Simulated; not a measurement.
# Layer-resolved density of states of C/Ru(0001)

The density of states of C/Ru(0001), projected onto the atoms of each layer (PBE, 6 × 6 k-points in the plane). Symbols along the top name the layers, the dashed line is the Fermi level. The brightest or darkest 1 % of values share one colour.

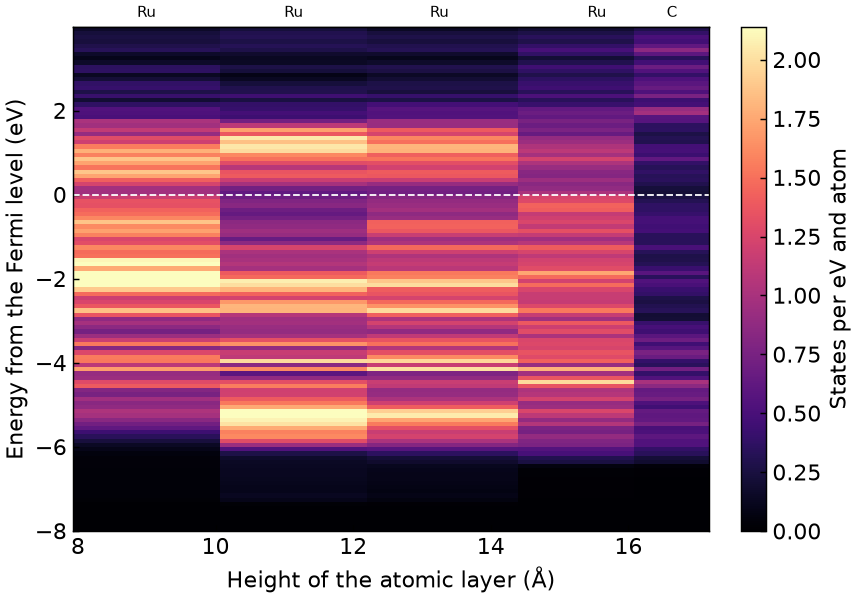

Within 1 eV of the Fermi level the Ru layer at 9.0 Å has the most states, 1.50 per eV and atom, and the C layer at 16.6 Å the fewest, 0.37. There is one C atom to 12.6 Å² of surface. C sits on the upper face alone, in fcc hollows; whether it would rather sit elsewhere isn't told here. The lower face is bare.

Values given without a source come from calculations.

Measured cost: 7 min on 4 threads of Arm Neoverse V1, shared host (relaxation of atoms and DOS, PBE, Ru8C, 18 atoms, k-mesh 6×6×1, cutoff 420 eV).
